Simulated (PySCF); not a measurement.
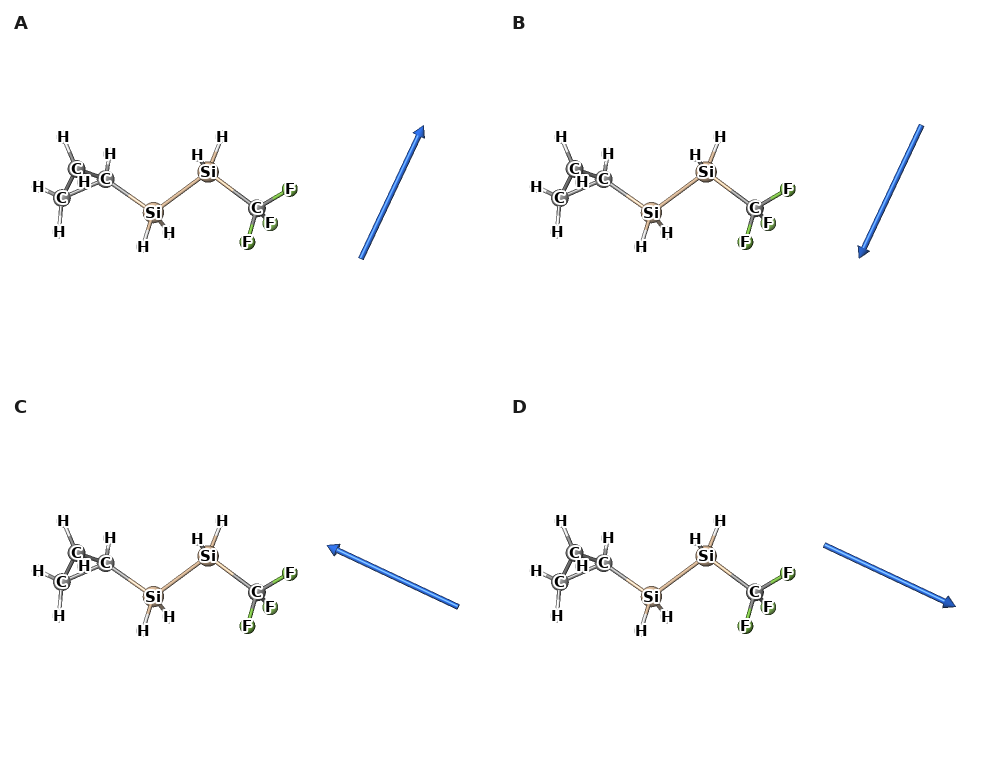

The same molecule four times, each with an arrow. The computed structure is the end point of a PBE0-D3(BJ)/def2-SVP optimisation. No frequency run is at hand to confirm it as a minimum. Method: B3LYP/def2-SVPD, gas phase (PySCF 2.14.0).

**Which arrow points along the dipole moment, from the negative to the positive end?**

C. The dipole moment is 3.55 D.

Time and hardware: the TDDFT B3LYP/def2-SVPD run behind this (18 atoms in its input) needed 3.4 min of wall time on one thread of Arm Neoverse V2, with a peak memory of 1.1 GiB. The host was shared with other jobs, which can slow a run.
